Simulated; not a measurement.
**C10H22NiO4 (cis-Ni(mmp)2) (charge −1, doublet): density, localisation and related maps**

Input file:

```
crystal:
  periodic: [false, false, false]
  atoms:
    - {symbol: Ni, position_ang: [0.384742, -0.384953, -0.003833]}
    - {symbol: O, position_ang: [2.269000, 0.031773, 0.116859]}
    - {symbol: C, position_ang: [2.513344, 1.353324, -0.078601]}
    - {symbol: C, position_ang: [2.297443, 1.761244, -1.559604]}
    - {symbol: C, position_ang: [3.953020, 1.708168, 0.346962]}
    - {symbol: C, position_ang: [1.552440, 2.176795, 0.816356]}
    - {symbol: O, position_ang: [0.223004, 1.763200, 0.504905]}
    - {symbol: C, position_ang: [-0.688781, 1.947841, 1.557043]}
    - {symbol: H, position_ang: [2.971005, 1.152441, -2.185317]}
    - {symbol: H, position_ang: [1.262243, 1.492753, -1.833351]}
    - {symbol: H, position_ang: [2.476861, 2.835392, -1.769006]}
    - {symbol: H, position_ang: [4.653055, 1.125239, -0.273953]}
    - {symbol: H, position_ang: [4.107008, 1.399926, 1.394944]}
    - {symbol: H, position_ang: [4.194310, 2.783678, 0.243111]}
    - {symbol: H, position_ang: [1.628828, 3.280693, 0.688590]}
    - {symbol: H, position_ang: [1.774414, 1.916258, 1.871017]}
    - {symbol: H, position_ang: [-1.653797, 1.531934, 1.232692]}
    - {symbol: H, position_ang: [-0.802363, 3.026815, 1.805529]}
    - {symbol: H, position_ang: [-0.360723, 1.399467, 2.462428]}
    - {symbol: O, position_ang: [-0.034214, -2.267752, -0.138815]}
    - {symbol: C, position_ang: [-1.353908, -2.513344, 0.067343]}
    - {symbol: C, position_ang: [-1.747050, -2.311545, 1.554323]}
    - {symbol: C, position_ang: [-1.713770, -3.948674, -0.368549]}
    - {symbol: C, position_ang: [-2.185642, -1.543453, -0.810124]}
    - {symbol: O, position_ang: [-1.768213, -0.217280, -0.489989]}
    - {symbol: C, position_ang: [-1.962424, 0.704637, -1.531523]}
    - {symbol: H, position_ang: [-1.132463, -2.991390, 2.167463]}
    - {symbol: H, position_ang: [-1.475281, -1.279156, 1.835365]}
    - {symbol: H, position_ang: [-2.819178, -2.492478, 1.772602]}
    - {symbol: H, position_ang: [-1.125144, -4.654948, 0.239800]}
    - {symbol: H, position_ang: [-1.415985, -4.092700, -1.420962]}
    - {symbol: H, position_ang: [-2.788343, -4.190433, -0.256404]}
    - {symbol: H, position_ang: [-3.288268, -1.620534, -0.672176]}
    - {symbol: H, position_ang: [-1.935685, -1.755386, -1.869401]}
    - {symbol: H, position_ang: [-1.542837, 1.666291, -1.201964]}
    - {symbol: H, position_ang: [-3.043672, 0.821146, -1.768508]}
    - {symbol: H, position_ang: [-1.422978, 0.384989, -2.445240]}
basis:
  gaussian: {orbitals: def2-TZVP, fitting: {mean_field: def2-universal-jkfit}, initial_orbitals: start.molden}
total_charge: -1
magnetization: {spin_polarized: true, initial_magnetization: 1}
hamiltonian: {xc: pbe0, dispersion: d4}
scf: {omitted_lower_state_checks: [starts]}
output: {orbitals: {seedname: orbitals}}
```

Command:

```sh
dft run in.yaml --threads 2 --pin off --events-out ev --progress --plain --max-ram 22528MiB --backend cuda --devices 0, --max-vram 18GiB
```

Geometry: r2SCAN-D4/def2-SVP.

Theory: UKS PBE0-D4/def2-TZVP.

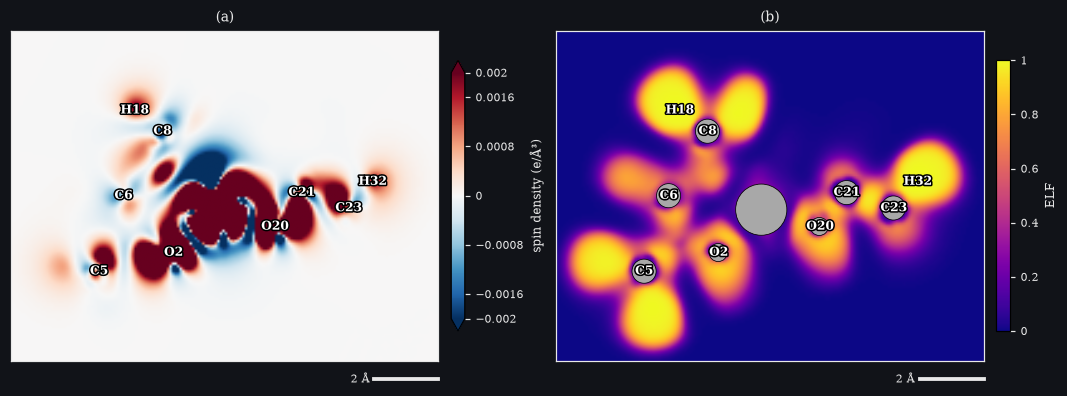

Figure 1. (a) spin density; (b) electron localisation function on the plane of atoms O20, C21 and C23. Grey discs cover the atomic cores in the ELF map.

**Read the bonding off the picture.**

- The plane passes through O, C and H nuclei.
- C–O (1.36 Å): the ELF peaks at about 0.85 between the atoms, as expected for a polar covalent bond.
- C–C (1.54 Å): the ELF peaks at about 0.95 between the atoms, as expected for a shared electron pair.
- C–H (1.11 Å): the ELF climbs to about 1 towards the hydrogen, as it does in any bond to H; an ordinary covalent bond to hydrogen.
- The unpaired spin (1 electron) lies mostly on Ni1 (about 1.0), in electrons by Hirshfeld's partition.

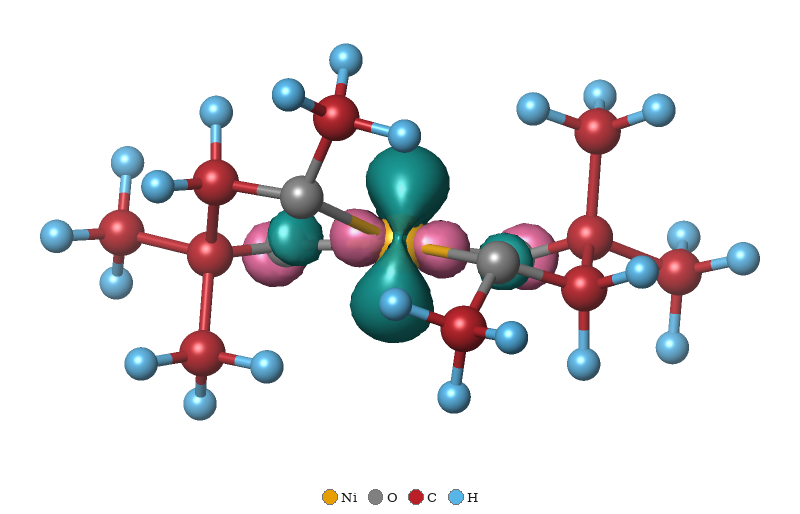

Figure 2. The HOMO−1 (α) at ±0.15 Å⁻³ᐟ² (teal and pink are the two phases), seen from one side.

**Where does this orbital lie, and at what energy?**

By Hirshfeld shares it lies mainly on Ni1 (about 80 %), O2 (about 5 %) and O20 (about 5 %). Its energy is −0.50 eV.

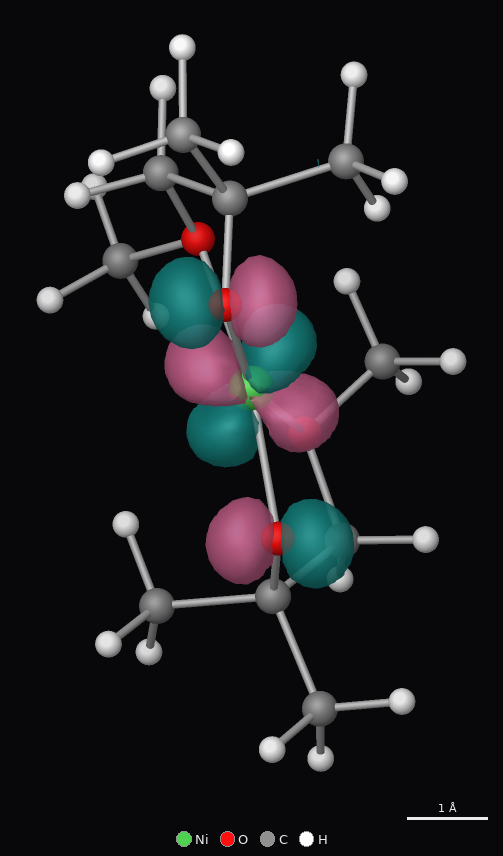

Figure 3. The HOMO (α) at ±0.15 Å⁻³ᐟ² (teal and pink are the two phases), seen at an oblique angle.

**Describe this orbital and give its energy.**

Its weight (Hirshfeld) is mainly on Ni1 (about 65 %), O2 (about 15 %) and O20 (about 15 %). Its energy is −0.43 eV.

The PBE0-D4/def2-TZVP single point behind this (37 atoms in its input) took 9 s of wall time on one NVIDIA H100 GPU, with 2 threads of AMD EPYC 7R13. The host and GPU were shared with other jobs. The program was a development build.
